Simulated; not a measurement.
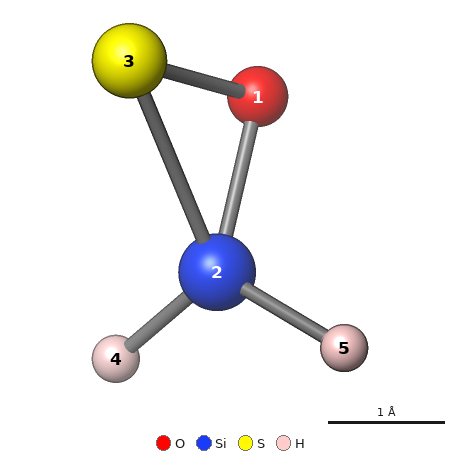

Simulated data, not a measurement (program: the program).

Orthographic view. Atoms fade into the background with distance from the viewer. Geometry: atoms displaced at random (about 0.03 Å) from a stationary point of GFN2-xTB.

Write a Z-matrix (Å, degrees) in the order of the atom numbers, with these reference atoms: 2 to 1; 3 to 1, 2; 4 to 2, 1, 3; 5 to 2, 4, 1.

```
O  
Si   1   1.661
S    1   1.834   2    76.4
H    2   1.423   1   114.8   3   107.5
H    2   1.501   4   121.6   1  -146.0
```

Run time: the CCSD(T)/def2-TZVPP run behind this (5 atoms in its input) took 27 s of wall time on 4 threads (processor not recorded). The program was a development build.
